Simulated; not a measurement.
Geometry relaxation of B2C3 (part 1 of 3)

B2C3 (P1, 5 atoms in the cell), computed with DFT PBE, scalar-relativistic, plane waves, PAW, no spin polarisation.

The structure was built on a prototype by a generator; it need not be a known phase. It belongs to a series of runs on one base structure; here: A-type sesquioxide type (P-3m1, No. 164); cell x1, atoms moved at random (sigma 0.05 Å) and cell strained at random (1.5 %), then relaxed without symmetry.

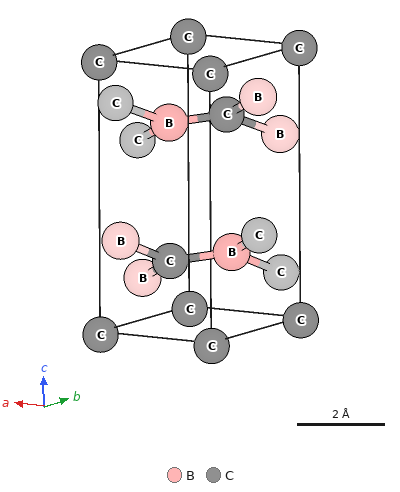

Fig. 1: The input geometry (ball-and-stick view of the cell of the calculation, seen at an oblique angle; neighbours outside the cell are drawn fainter).

## Input file
```yaml
crystal:
  lattice:
    - [2.7108300626, 0.0060979761, -0.0142901492]
    - [-1.350134029, 2.3624737697, -0.0086534351]
    - [-0.0350900543, -0.0447953325, 6.6540489821]
  atoms:
    - { symbol: B, position: [0.3513335276, 0.6716937439, 0.2556901491] }
    - { symbol: B, position: [0.6444956753, 0.3423653606, 0.7500656332] }
    - { symbol: C, position: [0.0062575031, 0.0133689104, 0.9874599851] }
    - { symbol: C, position: [0.3747613123, 0.6523603422, 0.7621208655] }
    - { symbol: C, position: [0.6231519818, 0.3202116428, 0.2446633672] }
basis:
  ecutwfc: 420
kpoints:
  mp_grid: { grid: [12, 12, 4] }
hamiltonian:
  xc: pbe
scf:
  occupations: { method: gaussian, width: 0.1 }
output:
  forces: true
  stress: true
  eigenvalues: true
relax:
  adjacent_minimum: "off"
  f_tol: 0.015
  max_steps: 120
  cell: { stress_tol: 0.15 }
```

Run as:
```bash
dft run input.yaml --threads 1 --pin off --max-ram 2560MiB --backend cpu --events-out ev --progress --plain --runs-dir out
```

## Log
```
Engine: dft, aarch64-unknown-linux-gnu
Pseudopotentials: kind: paw
Pseudopotential: B, paw, valence charge 3, recommended cutoff 420 eV (normal), B.paw
Pseudopotential: C, paw, valence charge 4, recommended cutoff 420 eV (normal), C.paw
Functional definition: PBE
  parameter kappa = 0.804
  parameter beta = 0.06672455060314922
  exchange = pbe_x(kappa = kappa, mu = beta*pi^2/3)
  correlation = pbe_c(beta = beta)
Crystal: 5 atoms, lattice volume = 42.666 Å³
Basis set: ecut = 420 eV, 851 PW (Γ), exchange–correlation on 40×40×90 points (8 copies of the dense FFT grid, shifted against one another)
Bands: 14, of which v1, the nominal top of the filled ones, is band 9 counted from 1 (8 counted from 0)
Symmetry: 1 space group operations
Space group: P1 (ITA 1), of the structure as read, at distance tolerance 3.5e-5 Å
k-points: 292 of 576 (time reversal used)
Non-local potential: B, projectors of the file, l = 0: 2, l = 1: 2, l = 2: 1
Non-local potential: C, projectors of the file, l = 0: 2, l = 1: 2, l = 2: 1
PAW form: soft (Blöchl's): semilocal exchange-correlation on the pseudo side does not see the compensation charge
PAW one-centre angular grid: B, 110 points (default); XC on 64 Gauss nodes
PAW one-centre angular grid: C, 110 points (default); XC on 64 Gauss nodes
Initial density: superposition of atomic densities (neutral atoms: chi_scale 0, normalization atom), corrected by the library's trained network
Initial wavefunctions: pseudopotential atomic-orbital guess
Functional: x = pbe(κ = 0.804, μ = 0.2195149727645171), c = pbe(β = 0.06672455060314922)
SCF iter   1: F=—  HF=-1056.556929 eV  |F-HF|=—  |Δ(HF+E_count)|=         —  Δρ=4.95e-3  dr2=1.14e-2  ethr=1.77e-3  ⟨swp⟩=6.1  Hψ=22693  notcnv=0
preconditioner: auto → none  [metal: Δε(μ)=0.005 eV  Ē_g=10.603 eV  σ=0.100 eV  W_gap=0.03  n_scr=4 (ndim 8)  ℏωp=24.1 eV  f_vac=0.010  D(μ)=1.01/eV (n_scr^D=4)  sad-step TF]
SCF iter   2: F=—  HF=-1056.557120 eV  |F-HF|=—  |Δ(HF+E_count)|=   1.91e-4  Δρ=2.69e-3  dr2=6.20e-3  ethr=6.34e-5  ⟨swp⟩=1.3  Hψ=6849  notcnv=0
SCF iter   3: F=—  HF=-1056.557154 eV  |F-HF|=—  |Δ(HF+E_count)|=   3.39e-5  Δρ=1.02e-3  dr2=1.74e-3  ethr=3.45e-5  ⟨swp⟩=2.2  Hψ=5904  notcnv=0
SCF iter   4: F=—  HF=-1056.556765 eV  |F-HF|=—  |Δ(HF+E_count)|=   3.89e-4  Δρ=3.47e-4  dr2=1.16e-4  ethr=9.67e-6  ⟨swp⟩=2.1  Hψ=5412  notcnv=0
SCF iter   5: F=—  HF=-1056.556766 eV  |F-HF|=—  |Δ(HF+E_count)|=   1.01e-6  Δρ=1.16e-4  dr2=9.36e-6  ethr=6.43e-7  ⟨swp⟩=1.7  Hψ=4951  notcnv=0
SCF iter   6: F=—  HF=-1056.556769 eV  |F-HF|=—  |Δ(HF+E_count)|=   2.93e-6  Δρ=2.72e-5  dr2=3.39e-7  ethr=5.20e-8  ⟨swp⟩=2.2  Hψ=5826  notcnv=0
SCF iter   7: F=-1056.556769 eV  HF=-1056.556769 eV  |F-HF|=4.32e-9  |Δ(HF+E_count)|=   1.47e-7  Δρ=4.91e-6  dr2=6.63e-9  ethr=5.56e-10  ⟨swp⟩=7.6  Hψ=18926  notcnv=0
SCF 1 converged in 7 iterations: F = -1056.556769 eV  dr2 = 6.63e-9
  greatest PAW one-centre occupation: 0.798 electrons in one spin orbital (limit 2), on the C atom at site 2 (counted from 0), in its partial waves of l = 0
relax step   1: F+E_penalty+E_count = -1056.55676932 eV  Δ(F+E_penalty+E_count) = +0.000e0 eV  max|allowed force component| = 6.880e0 eV/Å  Δτ_max = 0.0000 Å  P = +7.620 GPa  Ω = 42.666 Å³  (7 SCF iters, dr2 threshold 1.00e-7 eV, accepted)
Crystal: 5 atoms, lattice volume = 43.265 Å³
Basis set: ecut = 420 eV, 857 PW (Γ), exchange–correlation on 40×40×90 points (8 copies of the dense FFT grid, shifted against one another)
Initial density: handed on by an earlier stage of this run
Initial wavefunctions: those handed on with the density
iter 1 solved again at ethr=7.13e-4 eV; its pass at ethr=3.10e-3 eV (dr2=1.28e-1 eV) is discarded
SCF iter   1: F=—  HF=-1057.254240 eV  |F-HF|=—  |Δ(HF+E_count)|=         —  Δρ=1.90e-2  dr2=1.24e-1  ethr=7.13e-4  ⟨swp⟩=1.0  Hψ=30718  notcnv=0
preconditioner: auto → LDOS  [metal: Δε(μ)=0.004 eV  Ē_g=10.519 eV  σ=0.100 eV  W_gap=0.02  n_scr=4 (ndim 8)  ℏωp=24.0 eV  f_vac=0.014  D(μ)=0.95/eV (n_scr^D=4)  β→1.0]
SCF iter   2: F=—  HF=-1057.226194 eV  |F-HF|=—  |Δ(HF+E_count)|=   2.80e-2  Δρ=8.07e-3  dr2=2.88e-2  ethr=6.87e-4  ⟨swp⟩=2.0  Hψ=8094  notcnv=0
SCF iter   3: F=—  HF=-1057.215591 eV  |F-HF|=—  |Δ(HF+E_count)|=   1.06e-2  Δρ=5.24e-4  dr2=7.78e-5  ethr=1.60e-4  ⟨swp⟩=2.4  Hψ=7121  notcnv=0  defer=1
SCF iter   4: F=—  HF=-1057.215606 eV  |F-HF|=—  |Δ(HF+E_count)|=   1.49e-5  Δρ=1.22e-4  dr2=1.25e-5  ethr=4.32e-7  ⟨swp⟩=2.3  Hψ=6869  notcnv=0  defer=1
SCF iter   5: F=-1057.215604 eV  HF=-1057.215604 eV  |F-HF|=1.28e-7  |Δ(HF+E_count)|=   1.94e-6  Δρ=2.41e-5  dr2=3.68e-7  ethr=2.78e-9  ⟨swp⟩=5.3  Hψ=23418  notcnv=0
SCF 2 converged in 5 iterations: F = -1057.215604 eV  dr2 = 3.68e-7
relax step   2: F+E_penalty+E_count = -1057.21560393 eV  Δ(F+E_penalty+E_count) = -6.588e-1 eV  max|allowed force component| = 3.665e0 eV/Å  Δτ_max = 0.0655 Å  P = +1.677 GPa  Ω = 43.265 Å³  energy of the carried Pulay correction = -1.638e-3 eV  (5 SCF iters, dr2 threshold 5.00e-7 eV, accepted)
[... from here on the SCF iterations and repeated set-up lines of each step are left out, up to the last step ...]
SCF 3 converged in 6 iterations: F = -1057.771288 eV  dr2 = 1.88e-7
relax step   3: F+E_penalty+E_count = -1057.77128823 eV  Δ(F+E_penalty+E_count) = -5.557e-1 eV  max|allowed force component| = 1.297e0 eV/Å  Δτ_max = 0.2000 Å  P = +2.511 GPa  Ω = 42.575 Å³  energy of the carried Pulay correction = +2.508e-4 eV  (6 SCF iters, dr2 threshold 5.00e-7 eV, accepted)
SCF 4 converged in 7 iterations: F = -1058.229538 eV  dr2 = 8.19e-9
relax step   4: F+E_penalty+E_count = -1058.22953758 eV  Δ(F+E_penalty+E_count) = -4.582e-1 eV  max|allowed force component| = 1.430e0 eV/Å  Δτ_max = 0.1954 Å  P = +0.841 GPa  Ω = 42.211 Å³  energy of the carried Pulay correction = +1.259e-3 eV  (7 SCF iters, dr2 threshold 5.00e-7 eV, accepted)
SCF 5 converged in 7 iterations: F = -1058.809712 eV  dr2 = 2.61e-7
relax step   5: F+E_penalty+E_count = -1058.80971178 eV  Δ(F+E_penalty+E_count) = -5.802e-1 eV  max|allowed force component| = 1.739e0 eV/Å  Δτ_max = 0.1952 Å  P = -1.134 GPa  Ω = 41.800 Å³  energy of the carried Pulay correction = +2.408e-3 eV  (7 SCF iters, dr2 threshold 5.00e-7 eV, accepted)
SCF 6 converged in 8 iterations: F = -1059.646627 eV  dr2 = 2.75e-8
relax step   6: F+E_penalty+E_count = -1059.64662651 eV  Δ(F+E_penalty+E_count) = -8.369e-1 eV  max|allowed force component| = 1.905e0 eV/Å  Δτ_max = 0.1954 Å  P = +0.224 GPa  Ω = 41.272 Å³  energy of the carried Pulay correction = +3.898e-3 eV  (8 SCF iters, dr2 threshold 5.00e-7 eV, accepted)
SCF 7 converged in 8 iterations: F = -1060.430782 eV  dr2 = 9.47e-8
relax step   7: F+E_penalty+E_count = -1060.43078183 eV  Δ(F+E_penalty+E_count) = -7.842e-1 eV  max|allowed force component| = 1.568e0 eV/Å  Δτ_max = 0.1956 Å  P = +4.846 GPa  Ω = 40.692 Å³  energy of the carried Pulay correction = +5.560e-3 eV  (8 SCF iters, dr2 threshold 5.00e-7 eV, accepted)
SCF 8 converged in 6 iterations: F = -1060.803486 eV  dr2 = 2.59e-7
relax step   8: F+E_penalty+E_count = -1060.80348603 eV  Δ(F+E_penalty+E_count) = -3.727e-1 eV  max|allowed force component| = 5.681e-1 eV/Å  Δτ_max = 0.0958 Å  P = +2.537 GPa  Ω = 41.434 Å³  energy of the carried Pulay correction = +3.441e-3 eV  (6 SCF iters, dr2 threshold 5.00e-7 eV, accepted)
SCF 9 converged in 6 iterations: F = -1061.135733 eV  dr2 = 1.86e-7
relax step   9: F+E_penalty+E_count = -1061.13573325 eV  Δ(F+E_penalty+E_count) = -3.322e-1 eV  max|allowed force component| = 7.091e-1 eV/Å  Δτ_max = 0.2000 Å  P = +2.559 GPa  Ω = 42.075 Å³  energy of the carried Pulay correction = +1.638e-3 eV  (6 SCF iters, dr2 threshold 5.00e-7 eV, accepted)
SCF 10 converged in 6 iterations: F = -1061.230469 eV  dr2 = 1.39e-7
relax step  10: F+E_penalty+E_count = -1061.23046870 eV  Δ(F+E_penalty+E_count) = -9.474e-2 eV  max|allowed force component| = 8.639e-1 eV/Å  Δτ_max = 0.1957 Å  P = +0.823 GPa  Ω = 42.496 Å³  energy of the carried Pulay correction = +4.676e-4 eV  (6 SCF iters, dr2 threshold 5.00e-7 eV, accepted)
SCF 11 converged in 5 iterations: F = -1061.325942 eV  dr2 = 3.21e-7
relax step  11: F+E_penalty+E_count = -1061.32594198 eV  Δ(F+E_penalty+E_count) = -9.547e-2 eV  max|allowed force component| = 1.559e-1 eV/Å  Δτ_max = 0.0714 Å  P = +0.464 GPa  Ω = 42.723 Å³  energy of the carried Pulay correction = -1.580e-4 eV  (5 SCF iters, dr2 threshold 5.00e-7 eV, accepted)
SCF 12 converged in 5 iterations: F = -1061.341150 eV  dr2 = 4.80e-7
relax step  12: F+E_penalty+E_count = -1061.34115008 eV  Δ(F+E_penalty+E_count) = -1.521e-2 eV  max|allowed force component| = 1.105e-1 eV/Å  Δτ_max = 0.1350 Å  P = -0.659 GPa  Ω = 42.996 Å³  energy of the carried Pulay correction = -9.037e-4 eV  (5 SCF iters, dr2 threshold 5.00e-7 eV, accepted)
SCF 13 converged in 6 iterations: F = -1061.341304 eV  dr2 = 2.23e-8
relax step  13: F+E_penalty+E_count = -1061.34130375 eV  Δ(F+E_penalty+E_count) = -1.537e-4 eV  max|allowed force component| = 3.808e-1 eV/Å  Δτ_max = 0.1283 Å  P = +0.878 GPa  Ω = 42.613 Å³  energy of the carried Pulay correction = +1.452e-4 eV  (6 SCF iters, dr2 threshold 5.00e-7 eV, rejected (line search))
SCF 14 converged in 8 iterations: F = -1061.347028 eV  dr2 = 2.12e-11
relax step  14: F+E_penalty+E_count = -1061.34702782 eV  Δ(F+E_penalty+E_count) = -5.878e-3 eV  max|allowed force component| = 9.022e-2 eV/Å  Δτ_max = 0.0577 Å  P = +0.377 GPa  Ω = 42.563 Å³  energy of the carried Pulay correction = +2.823e-4 eV  (8 SCF iters, accepted)
SCF 15 converged in 6 iterations: F = -1061.350199 eV  dr2 = 2.81e-8
relax step  15: F+E_penalty+E_count = -1061.35019881 eV  Δ(F+E_penalty+E_count) = -3.171e-3 eV  max|allowed force component| = 6.571e-2 eV/Å  Δτ_max = 0.0633 Å  P = -0.352 GPa  Ω = 42.286 Å³  energy of the carried Pulay correction = +1.051e-3 eV  (6 SCF iters, dr2 threshold 5.00e-7 eV, accepted)
SCF 16 converged in 5 iterations: F = -1061.351864 eV  dr2 = 1.51e-8
relax step  16: F+E_penalty+E_count = -1061.35186377 eV  Δ(F+E_penalty+E_count) = -1.665e-3 eV  max|allowed force component| = 3.608e-2 eV/Å  Δτ_max = 0.0119 Å  P = +0.046 GPa  Ω = 42.021 Å³  energy of the carried Pulay correction = +1.789e-3 eV  (5 SCF iters, dr2 threshold 5.00e-7 eV, accepted)
SCF 17 converged in 6 iterations: F = -1061.353629 eV  dr2 = 2.98e-9
relax step  17: F+E_penalty+E_count = -1061.35362857 eV  Δ(F+E_penalty+E_count) = -1.765e-3 eV  max|allowed force component| = 2.079e-2 eV/Å  Δτ_max = 0.0222 Å  P = -0.105 GPa  Ω = 41.729 Å³  energy of the carried Pulay correction = +2.607e-3 eV  (6 SCF iters, dr2 threshold 9.88e-8 eV, accepted)
SCF 18 converged in 7 iterations: F = -1061.360912 eV  dr2 = 4.10e-9
relax step  18: F+E_penalty+E_count = -1061.36091237 eV  Δ(F+E_penalty+E_count) = -7.284e-3 eV  max|allowed force component| = 8.617e-2 eV/Å  Δτ_max = 0.1138 Å  P = +0.539 GPa  Ω = 39.971 Å³  energy of the carried Pulay correction = +7.657e-3 eV  (7 SCF iters, dr2 threshold 8.84e-8 eV, accepted)
SCF 19 converged in 6 iterations: F = -1061.362437 eV  dr2 = 1.79e-9
relax step  19: F+E_penalty+E_count = -1061.36243739 eV  Δ(F+E_penalty+E_count) = -1.525e-3 eV  max|allowed force component| = 6.300e-2 eV/Å  Δτ_max = 0.0196 Å  P = -0.070 GPa  Ω = 39.976 Å³  energy of the carried Pulay correction = +7.643e-3 eV  (6 SCF iters, dr2 threshold 5.00e-7 eV, accepted)
SCF 20 converged in 7 iterations: F = -1061.374428 eV  dr2 = 4.81e-9
relax step  20: F+E_penalty+E_count = -1061.37442814 eV  Δ(F+E_penalty+E_count) = -1.199e-2 eV  max|allowed force component| = 2.293e-1 eV/Å  Δτ_max = 0.1325 Å  P = -0.466 GPa  Ω = 38.330 Å³  energy of the carried Pulay correction = +1.257e-2 eV  (7 SCF iters, dr2 threshold 4.48e-7 eV, accepted)
SCF 21 converged in 6 iterations: F = -1061.404088 eV  dr2 = 3.02e-8
relax step  21: F+E_penalty+E_count = -1061.40408785 eV  Δ(F+E_penalty+E_count) = -2.966e-2 eV  max|allowed force component| = 5.117e-1 eV/Å  Δτ_max = 0.1059 Å  P = -0.383 GPa  Ω = 37.156 Å³  energy of the carried Pulay correction = +1.621e-2 eV  (6 SCF iters, dr2 threshold 5.00e-7 eV, accepted)
SCF 22 converged in 7 iterations: F = -1061.530541 eV  dr2 = 6.66e-9
relax step  22: F+E_penalty+E_count = -1061.53054073 eV  Δ(F+E_penalty+E_count) = -1.265e-1 eV  max|allowed force component| = 1.280e0 eV/Å  Δτ_max = 0.1951 Å  P = +4.814 GPa  Ω = 35.265 Å³  energy of the carried Pulay correction = +2.231e-2 eV  (7 SCF iters, dr2 threshold 5.00e-7 eV, accepted)
SCF 23 converged in 6 iterations: F = -1061.526118 eV  dr2 = 1.21e-7
relax step  23: F+E_penalty+E_count = -1061.52611776 eV  Δ(F+E_penalty+E_count) = +4.423e-3 eV  max|allowed force component| = 1.629e0 eV/Å  Δτ_max = 0.1910 Å  P = +7.200 GPa  Ω = 35.293 Å³  energy of the carried Pulay correction = +2.221e-2 eV  (6 SCF iters, dr2 threshold 5.00e-7 eV, rejected (line search))
SCF 24 converged in 9 iterations: F = -1061.693020 eV  dr2 = 1.10e-11
relax step  24: F+E_penalty+E_count = -1061.69302018 eV  Δ(F+E_penalty+E_count) = -1.625e-1 eV  max|allowed force component| = 7.509e-1 eV/Å  Δτ_max = 0.0781 Å  P = -2.393 GPa  Ω = 36.712 Å³  energy of the carried Pulay correction = +1.762e-2 eV  (9 SCF iters, accepted)
SCF 25 converged in 6 iterations: F = -1061.751059 eV  dr2 = 3.46e-8
relax step  25: F+E_penalty+E_count = -1061.75105944 eV  Δ(F+E_penalty+E_count) = -5.804e-2 eV  max|allowed force component| = 4.247e-1 eV/Å  Δτ_max = 0.0972 Å  P = -0.746 GPa  Ω = 37.078 Å³  energy of the carried Pulay correction = +1.646e-2 eV  (6 SCF iters, dr2 threshold 5.00e-7 eV, accepted)
SCF 26 converged in 6 iterations: F = -1061.774342 eV  dr2 = 2.97e-9
relax step  26: F+E_penalty+E_count = -1061.77434232 eV  Δ(F+E_penalty+E_count) = -2.328e-2 eV  max|allowed force component| = 4.674e-2 eV/Å  Δτ_max = 0.0372 Å  P = +0.015 GPa  Ω = 36.872 Å³  energy of the carried Pulay correction = +1.711e-2 eV  (6 SCF iters, dr2 threshold 5.00e-7 eV, accepted)
SCF 27 converged in 6 iterations: F = -1061.774533 eV  dr2 = 4.82e-11
relax step  27: F+E_penalty+E_count = -1061.77453289 eV  Δ(F+E_penalty+E_count) = -1.906e-4 eV  max|allowed force component| = 1.003e-2 eV/Å  Δτ_max = 0.0035 Å  P = -0.010 GPa  Ω = 36.865 Å³  energy of the carried Pulay correction = +1.713e-2 eV  (6 SCF iters, dr2 threshold 5.00e-7 eV, accepted)
SCF 28 converged in 6 iterations: F = -1061.774546 eV  dr2 = 9.02e-13
relax step  28: F+E_penalty+E_count = -1061.77454597 eV  Δ(F+E_penalty+E_count) = -1.308e-5 eV  max|allowed force component| = 1.653e-3 eV/Å  Δτ_max = 0.0007 Å  P = -0.001 GPa  Ω = 36.867 Å³  energy of the carried Pulay correction = +1.712e-2 eV  (6 SCF iters, dr2 threshold 6.91e-8 eV, accepted)
SCF 29 converged in 6 iterations: F = -1061.787374 eV  dr2 = 2.09e-11
```

Run time: the PBE cell relaxation behind this (5 atoms in its input) took 9.2 min of wall time on one thread of Arm Neoverse V2, with a peak memory of 0.49 GiB. The host was shared with other jobs. The program was a development build.
